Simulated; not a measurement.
# An Al vacancy in corundum Al2O3, 119 atoms, charge 0

Aim: the barrier for an atom's jump, from a relaxed start and a climbing-image band; single points by other levels frame it (PBEsol and HSE06).

All numbers are computed with an electronic-structure code (PAW, plane waves).

## Step 1: The starting cell

119 atoms (47 Al, 72 O); a = 9.548 Å, b = 9.548 Å, c = 13.014 Å, α = 90.00°, β = 90.00°, γ = 120.00°. All atoms were shaken off their sites by about 0.02 Å along each axis. Defect site 1: (0.500, 0.500, 0.352). Starting moments add up to 1 μB.

The runs, in order: (2) PBEsol relaxation at the single k point (¼, ¼, ¼), on 1 × NVIDIA H100 80GB HBM3 with 4 threads of AMD EPYC 7R13; (3) HSE06 single point at the single k point (¼, ¼, ¼), on 1 × NVIDIA H100 80GB HBM3 with 4 threads of AMD EPYC 7R13; (4) PBEsol band at the single k point (¼, ¼, ¼), on 1 × NVIDIA H100 80GB HBM3 with 4 threads of AMD EPYC 7R13; (5) HSE06 single point at the single k point (¼, ¼, ¼), on 1 × NVIDIA H100 80GB HBM3 with 4 threads of AMD EPYC 7R13.

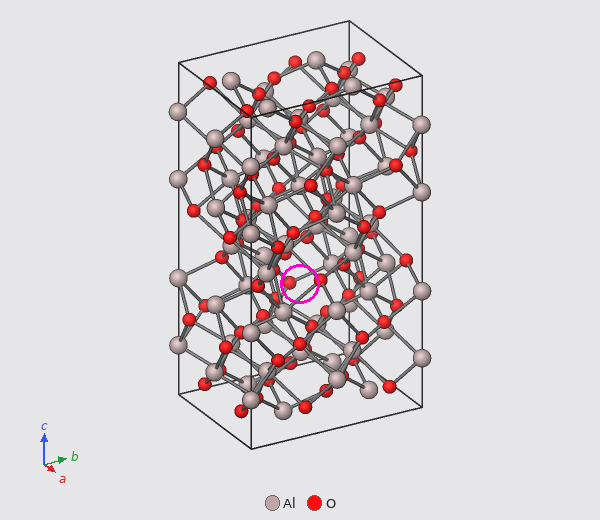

The starting cell, seen slightly off an axis (aluminium light grey, oxygen red). Rings mark the defect. Atoms on faces are repeated.

## Step 2: Relaxing the atoms with PBEsol

The input, in.yaml:

```yaml
crystal:
  lattice:
    - [9.547862, 0.000000, 0.000000]
    - [-4.773931, 8.268691, 0.000000]
    - [0.000000, 0.000000, 13.013576]
  atoms:
    - { symbol: Al, position: [0.334415, 0.164785, 0.187359] }
    - { symbol: Al, position: [0.337486, 0.667812, 0.184302] }
    - { symbol: Al, position: [0.831461, 0.164721, 0.186201] }
    - { symbol: Al, position: [0.830828, 0.662330, 0.186180] }
    - { symbol: Al, position: [0.166204, 0.333950, 0.014723] }
    - { symbol: Al, position: [0.162541, 0.831477, 0.018845] }
    - { symbol: Al, position: [0.663274, 0.330191, 0.018357] }
    - { symbol: Al, position: [0.666942, 0.830358, 0.018909] }
    - { symbol: Al, position: [0.167876, 0.332500, 0.314520] }
    - { symbol: Al, position: [0.161241, 0.829383, 0.315958] }
    - { symbol: Al, position: [0.668779, 0.329109, 0.316809] }
    - { symbol: Al, position: [0.662138, 0.830234, 0.314963] }
    - { symbol: Al, position: [0.167220, 0.333477, 0.516669] }
    - { symbol: Al, position: [0.165189, 0.836315, 0.514389] }
    - { symbol: Al, position: [0.670686, 0.336707, 0.520604] }
    - { symbol: Al, position: [0.668156, 0.835290, 0.520091] }
    - { symbol: Al, position: [0.999614, 0.999393, 0.350137] }
    - { symbol: Al, position: [0.999665, 0.499934, 0.354140] }
    - { symbol: Al, position: [0.497304, 0.004438, 0.351549] }
    - { symbol: Al, position: [0.000982, 0.998785, 0.148411] }
    - { symbol: Al, position: [0.001453, 0.501625, 0.147011] }
    - { symbol: Al, position: [0.498593, 0.998065, 0.149061] }
    - { symbol: Al, position: [0.504013, 0.501626, 0.148647] }
    - { symbol: Al, position: [0.997381, 0.999035, 0.648178] }
    - { symbol: Al, position: [0.996219, 0.501272, 0.646504] }
    - { symbol: Al, position: [0.505947, 0.002751, 0.644786] }
    - { symbol: Al, position: [0.496550, 0.497898, 0.647851] }
    - { symbol: Al, position: [0.996363, 0.997729, 0.851109] }
    - { symbol: Al, position: [0.000441, 0.504829, 0.849646] }
    - { symbol: Al, position: [0.498875, 0.001228, 0.852805] }
    - { symbol: Al, position: [0.496963, 0.493709, 0.852602] }
    - { symbol: Al, position: [0.331512, 0.162881, 0.684493] }
    - { symbol: Al, position: [0.333580, 0.671404, 0.686330] }
    - { symbol: Al, position: [0.833952, 0.171162, 0.686441] }
    - { symbol: Al, position: [0.833844, 0.667438, 0.684022] }
    - { symbol: Al, position: [0.335186, 0.167679, 0.483011] }
    - { symbol: Al, position: [0.331949, 0.663549, 0.480738] }
    - { symbol: Al, position: [0.830297, 0.161712, 0.481880] }
    - { symbol: Al, position: [0.835694, 0.667288, 0.481937] }
    - { symbol: Al, position: [0.336856, 0.164240, 0.979487] }
    - { symbol: Al, position: [0.331988, 0.664407, 0.977709] }
    - { symbol: Al, position: [0.832749, 0.165875, 0.979653] }
    - { symbol: Al, position: [0.832647, 0.663640, 0.982304] }
    - { symbol: Al, position: [0.171874, 0.333855, 0.814230] }
    - { symbol: Al, position: [0.167120, 0.831992, 0.816109] }
    - { symbol: Al, position: [0.666392, 0.331648, 0.815871] }
    - { symbol: Al, position: [0.665660, 0.833827, 0.817843] }
    - { symbol: O, position: [0.152224, 0.997930, 0.250483] }
    - { symbol: O, position: [0.154272, 0.502473, 0.250688] }
    - { symbol: O, position: [0.650550, 0.999859, 0.249044] }
    - { symbol: O, position: [0.654372, 0.502000, 0.249459], spin: 0.167 }
    - { symbol: O, position: [0.330947, 0.012531, 0.083803] }
    - { symbol: O, position: [0.335379, 0.512264, 0.085045] }
    - { symbol: O, position: [0.832269, 0.012994, 0.084880] }
    - { symbol: O, position: [0.832791, 0.509942, 0.084062] }
    - { symbol: O, position: [0.000831, 0.155670, 0.247707] }
    - { symbol: O, position: [0.997169, 0.650453, 0.253845] }
    - { symbol: O, position: [0.500600, 0.151415, 0.249947] }
    - { symbol: O, position: [0.498247, 0.655257, 0.247623], spin: 0.167 }
    - { symbol: O, position: [0.346210, 0.346267, 0.249877], spin: 0.167 }
    - { symbol: O, position: [0.348887, 0.847510, 0.249013] }
    - { symbol: O, position: [0.846082, 0.350153, 0.247358] }
    - { symbol: O, position: [0.842813, 0.845216, 0.250736] }
    - { symbol: O, position: [0.178565, 0.164039, 0.081427] }
    - { symbol: O, position: [0.179472, 0.663654, 0.082121] }
    - { symbol: O, position: [0.679958, 0.167027, 0.080295] }
    - { symbol: O, position: [0.681308, 0.666236, 0.084536] }
    - { symbol: O, position: [0.179842, 0.012197, 0.581600] }
    - { symbol: O, position: [0.177478, 0.511555, 0.584485] }
    - { symbol: O, position: [0.678267, 0.011710, 0.582540] }
    - { symbol: O, position: [0.678415, 0.511785, 0.582422] }
    - { symbol: O, position: [0.166699, 0.182507, 0.417664] }
    - { symbol: O, position: [0.166071, 0.681281, 0.415819] }
    - { symbol: O, position: [0.669289, 0.180538, 0.414717] }
    - { symbol: O, position: [0.667594, 0.682198, 0.415558], spin: 0.167 }
    - { symbol: O, position: [0.016278, 0.335689, 0.416888] }
    - { symbol: O, position: [0.012776, 0.829885, 0.417236] }
    - { symbol: O, position: [0.513648, 0.335613, 0.417625], spin: 0.167 }
    - { symbol: O, position: [0.516585, 0.831707, 0.418282] }
    - { symbol: O, position: [0.011924, 0.178630, 0.918156] }
    - { symbol: O, position: [0.014493, 0.676767, 0.917576] }
    - { symbol: O, position: [0.511680, 0.182067, 0.915519] }
    - { symbol: O, position: [0.510818, 0.679690, 0.920181] }
    - { symbol: O, position: [0.002373, 0.347129, 0.750864] }
    - { symbol: O, position: [0.000237, 0.846198, 0.748691] }
    - { symbol: O, position: [0.498470, 0.342790, 0.748995] }
    - { symbol: O, position: [0.498752, 0.845665, 0.750128] }
    - { symbol: O, position: [0.486082, 0.318491, 0.083696] }
    - { symbol: O, position: [0.486086, 0.815794, 0.084083] }
    - { symbol: O, position: [0.987379, 0.321403, 0.083810] }
    - { symbol: O, position: [0.983876, 0.816282, 0.082645] }
    - { symbol: O, position: [0.485998, 0.167489, 0.583410] }
    - { symbol: O, position: [0.483908, 0.664966, 0.583868] }
    - { symbol: O, position: [0.981879, 0.163565, 0.584323] }
    - { symbol: O, position: [0.986427, 0.665508, 0.583892] }
    - { symbol: O, position: [0.327937, 0.320668, 0.583224] }
    - { symbol: O, position: [0.330083, 0.817531, 0.583039] }
    - { symbol: O, position: [0.829359, 0.318146, 0.583425] }
    - { symbol: O, position: [0.835295, 0.819024, 0.583652] }
    - { symbol: O, position: [0.320694, 0.486371, 0.416719], spin: 0.167 }
    - { symbol: O, position: [0.325126, 0.992590, 0.416988] }
    - { symbol: O, position: [0.818226, 0.483280, 0.418428] }
    - { symbol: O, position: [0.820271, 0.983516, 0.415428] }
    - { symbol: O, position: [0.321975, 0.333351, 0.916042] }
    - { symbol: O, position: [0.319498, 0.832685, 0.917228] }
    - { symbol: O, position: [0.822524, 0.334914, 0.915688] }
    - { symbol: O, position: [0.815990, 0.829518, 0.916573] }
    - { symbol: O, position: [0.350877, 0.001891, 0.749429] }
    - { symbol: O, position: [0.347403, 0.502707, 0.751289] }
    - { symbol: O, position: [0.847910, 0.997984, 0.748683] }
    - { symbol: O, position: [0.848355, 0.501714, 0.751105] }
    - { symbol: O, position: [0.156279, 0.154151, 0.751296] }
    - { symbol: O, position: [0.150713, 0.656961, 0.748038] }
    - { symbol: O, position: [0.649232, 0.153485, 0.751414] }
    - { symbol: O, position: [0.657185, 0.652466, 0.751054] }
    - { symbol: O, position: [0.168536, 0.488405, 0.919021] }
    - { symbol: O, position: [0.166023, 0.982757, 0.914708] }
    - { symbol: O, position: [0.665435, 0.481601, 0.917839] }
    - { symbol: O, position: [0.664602, 0.987730, 0.917105] }
  symmetry: { detect: false }
kpoints:
  mp_grid: { grid: [1, 1, 1], shift: [0.25, 0.25, 0.25] }
hamiltonian:
  xc: pbesol
magnetization:
  spin_polarized: true
scf:
  occupations: { method: fermi_dirac, width: 0.01 }
relax:
  f_tol: 0.03
  max_steps: 80
  escape_saddle: false
  adjacent_minimum: "off"
output:
  forces: true
  eigenvalues: true
  populations: true
  write_density: true
  write_potential: true
  elf: true
  volumetric_format: npy
```

Started as:

```console
$ dft run in.yaml --threads 4 --pin off --max-ram 42750MiB --runs-dir r --events-out ev --progress --plain --backend cuda --devices 0, --max-vram 37GiB
```

The program printed:

```text
Pseudopotentials: kind: paw
Functional definition: PBEsol
  exchange = pbesol_x
  correlation = pbesol_c
Crystal: 119 atoms, lattice volume = 1027.400 Å³
Basis set: ecut = 420 eV, 20023 PW (Γ), exchange–correlation on 128×128×180 points (8 copies of the dense FFT grid, shifted against one another)
Bands: 407, of which v1, the nominal top of the filled ones, is band 287 counted from 1 (286 counted from 0)
Symmetry: 1 space group operations
k-points: 1
Non-local potential: Al, projectors of the file, l = 0: 2, l = 1: 2, l = 2: 1
Non-local potential: O, projectors of the file, l = 0: 2, l = 1: 2, l = 2: 1
PAW form: soft (Blöchl's): semilocal exchange-correlation on the pseudo side does not see the compensation charge
PAW frozen core: Al, regenerated for the run's functional, and the local potential with it (the file was generated under x = pbe(κ = 0.804, μ = 0.2195149727645171), c = pbe(β = 0.06672455060314922))
PAW frozen core: O, regenerated for the run's functional, and the local potential with it (the file was generated under x = pbe(κ = 0.804, μ = 0.2195149727645171), c = pbe(β = 0.06672455060314922))
PAW one-centre angular grid: Al, 110 points (default); XC on 64 Gauss nodes
PAW one-centre angular grid: O, 110 points (default); XC on 64 Gauss nodes
Initial density: superposition of atomic densities (chi_scale 0.1, normalization cell, long waves kept (reshape's long-wave potential 0.32 eV rms))
Starting moments: Σ|m| = 1.002 μB on 6 of 119 sites
Initial wavefunctions: pseudopotential atomic-orbital guess
Functional: x = pbesol(κ = 0.804, μ = 0.12345679012345678), c = pbesol(β = 0.046)
SCF iter   1: F=—  HF=-65245.889553 eV  |F-HF|=—  |Δ(HF+E_count)|=         —  Δρ=5.94e-2 (↑5.80e-2 ↓5.94e-2)  dr2=1.38e2  dr2_m=2.80e-1  M=1.189 μB ∫|m|=1.253 μB  β_m=0.30  ethr=3.10e-3  ⟨swp⟩=6.5  Hψ=3588  notcnv=0  defer=134
[... 72 lines left out ...]
  atom 100  O     -0.00102700     0.00360876     0.00356757
[... 19 atoms left out ...]
  max |Σ_I F_I| component: 7.98e-6 eV/Å
--- Band table (eV) ---
[... 2 lines left out ...]
--- Relaxed structure (7 steps of the walk, 6 accepted, 0 SCFs on fresh bases) ---
  F+E_penalty+E_count = -65209.36985083 eV   max|allowed force component| = 2.337e-2 eV/Å
  atoms:
    - { symbol: Al, position: [0.33324398624987184, 0.16219191286963108, 0.18363411006112398] }
    - { symbol: Al, position: [0.32937074480328515, 0.6660715306786766, 0.18368160844265627] }
[... 6 atoms left out ...]
    - { symbol: Al, position: [0.17646591541787682, 0.3366035718576364, 0.31422082961223574] }
[... 2 atoms left out ...]
    - { symbol: Al, position: [0.659854711865262, 0.8224982989132326, 0.3143664644700869] }
[... 10 atoms left out ...]
    - { symbol: Al, position: [0.49938586262377427, 0.4992843612441192, 0.15764017509736686] }
[... 27 atoms left out ...]
    - { symbol: O, position: [0.6619139153437656, 0.49924720647406445, 0.24113280849582627] }
[... 7 atoms left out ...]
    - { symbol: O, position: [0.4991237180165008, 0.660635856281775, 0.2418589708814577] }
    - { symbol: O, position: [0.3382079475367818, 0.3373281680890852, 0.24173670541103817] }
[... 14 atoms left out ...]
    - { symbol: O, position: [0.6839819217367011, 0.699258178482936, 0.41778579638446134] }
[... 2 atoms left out ...]
    - { symbol: O, position: [0.5156337889287743, 0.3150780486842739, 0.4178158126278048] }
[... 21 atoms left out ...]
    - { symbol: O, position: [0.29974297523313137, 0.48371321388400024, 0.4176395238928709] }
[... 19 atoms left out; the next input holds them all, rounded ...]
--- Löwdin populations: 119 sites ---
  site symbol       q [e]    m [muB]
     0     Al      1.7352    -0.0063
     1     Al      1.7354    -0.0062
[... 6 atoms left out ...]
     8     Al      1.7230    -0.0138
[... 2 atoms left out ...]
    11     Al      1.7233    -0.0131
[... 10 atoms left out ...]
    22     Al      1.7371    -0.0128
[... 27 atoms left out ...]
    50      O      6.6751     0.2970
[... 7 atoms left out ...]
    58      O      6.6912     0.2648
    59      O      6.6865     0.2747
[... 14 atoms left out ...]
    74      O      6.6234     0.4173
[... 2 atoms left out ...]
    77      O      6.6076     0.4471
[... 21 atoms left out ...]
    99      O      6.6150     0.4322
[... 19 atoms left out ...]
  spilling = 0.008040 (of n_electrons = 573.000000)
```

It took 27 s on 1 × NVIDIA H100 80GB HBM3 with 4 threads of AMD EPYC 7R13, shared host; peak host memory 1.5 GiB.

Step by step:

```csv
accepted step,energy change (eV),largest force component (eV/Å),SCF cycles
1,0.000,2.013,33
2,-1.380,1.594,12
3,-2.275,0.302,13
4,-2.295,0.117,12
5,-2.299,0.033,14
6,-2.300,0.023,15
```

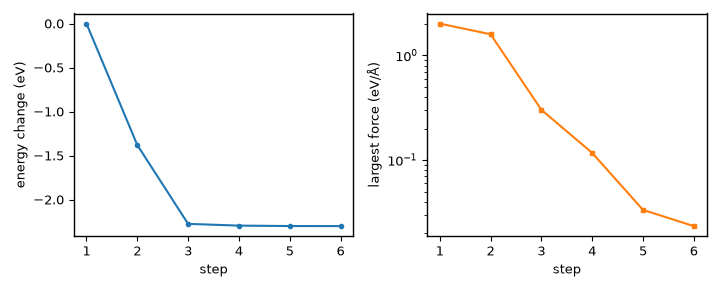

Energy and largest force component along the relaxation.

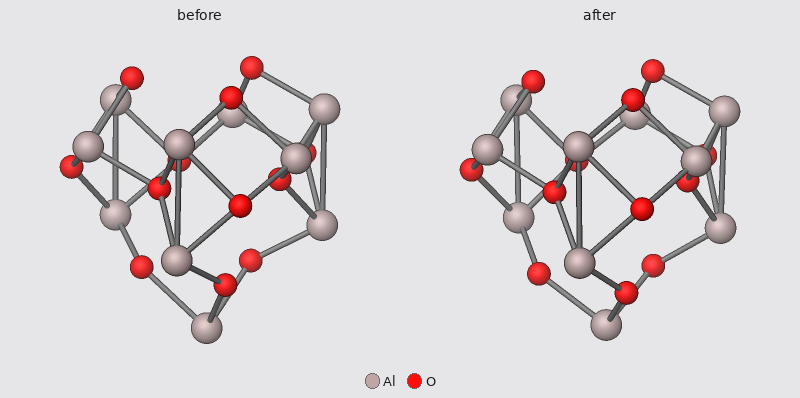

The atoms within about 4 Å of the defect, before and after.

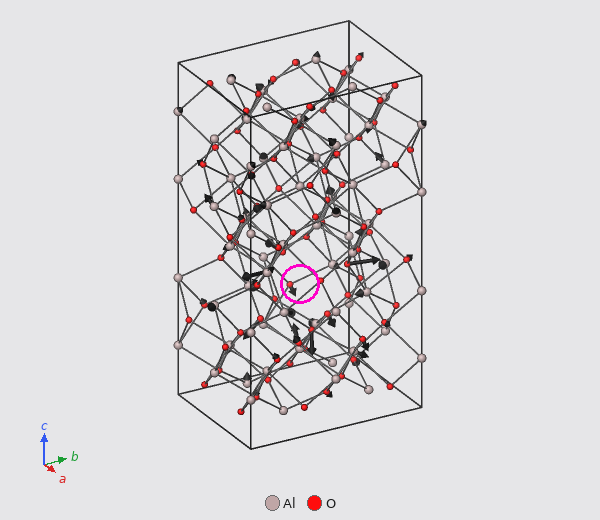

The relaxed cell; black arrows show the larger shifts of the atoms, drawn 8 times longer.

Distances from the vacant site:

| atom | before (Å) | after (Å) | own shift (Å) |
| --- | --- | --- | --- |
| O75 | 1.867 | 2.024 | 0.162 |
| O100 | 1.853 | 2.028 | 0.189 |
| O78 | 1.847 | 2.034 | 0.206 |
| O59 | 2.017 | 2.103 | 0.089 |
| O60 | 1.981 | 2.112 | 0.133 |
| O51 | 1.982 | 2.118 | 0.140 |
| Al23 | 2.647 | 2.530 | 0.123 |
| Al12 | 2.773 | 2.711 | 0.066 |

At the single k point (¼, ¼, ¼) the filled levels end at 7.571 eV and the empty ones begin at 7.658 eV, a spacing of 0.09 eV.

Largest Löwdin moments: O78 +0.45, O100 +0.43, O75 +0.42, O51 +0.30, O60 +0.27, O59 +0.26.

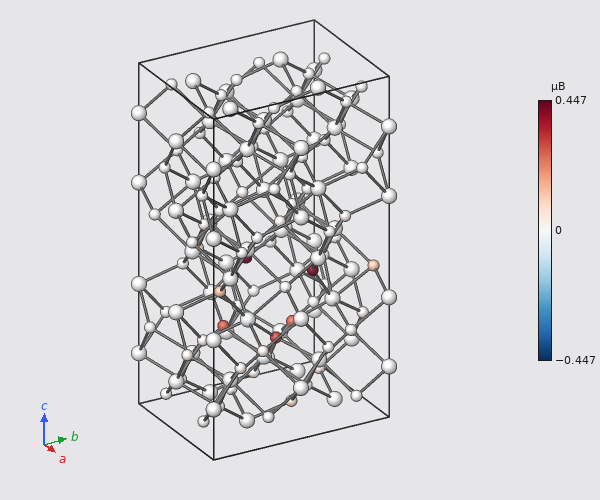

The cell with each atom coloured by its Löwdin moment.

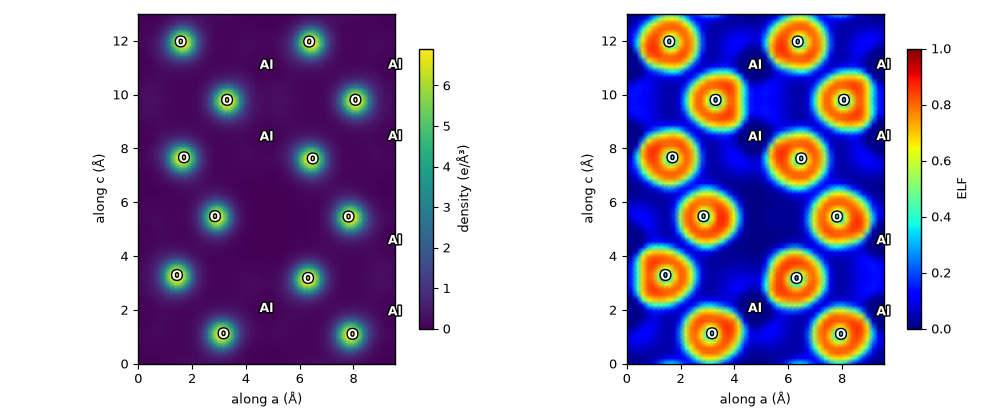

Density (left) and ELF (right) in a lattice plane of the grid's cell (edges 9.55 and 13.01 Å, at 0.499 of the third edge), which holds Al and O. Only atoms in the plane are labelled. Both are smooth fields of the valence electrons: close to the nuclei they are not physical.

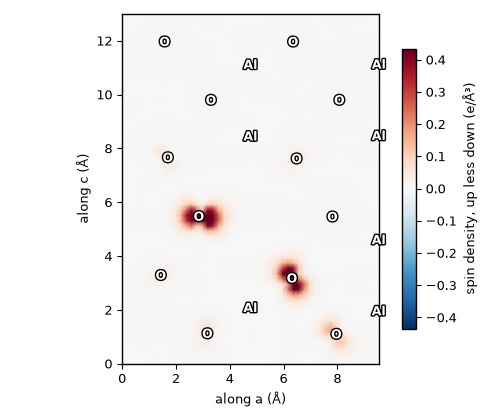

Spin density in a lattice plane of the grid's cell (edges 9.55 and 13.01 Å, at 0.499 of the third edge), which holds Al and O.

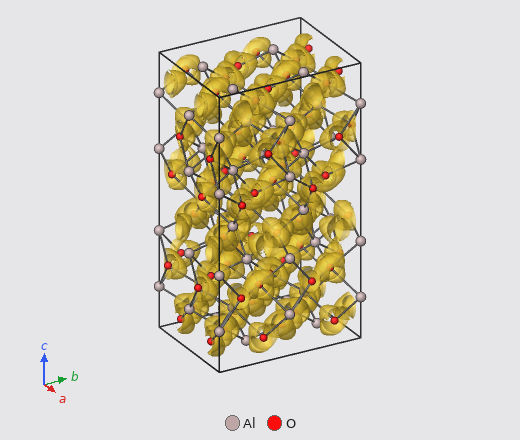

Surface of ELF = 0.81, drawn in one cell.

The highest ELF values outside the cores: 0.87 beside O, off the lines to its neighbours, 0.7 Å from O; 0.87 on the O–Al line, 0.7 Å from O; 0.86 in the shell around O, 0.7 Å from O.

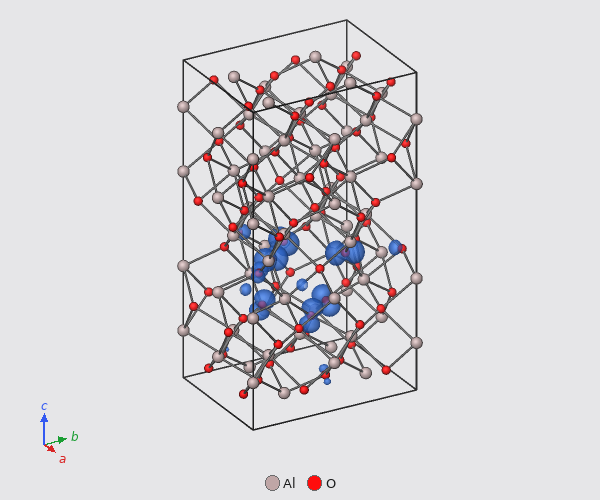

Spin density, surfaces at ±0.128 e/Å³ (up blue, down orange).

[end of part 1 of 4]
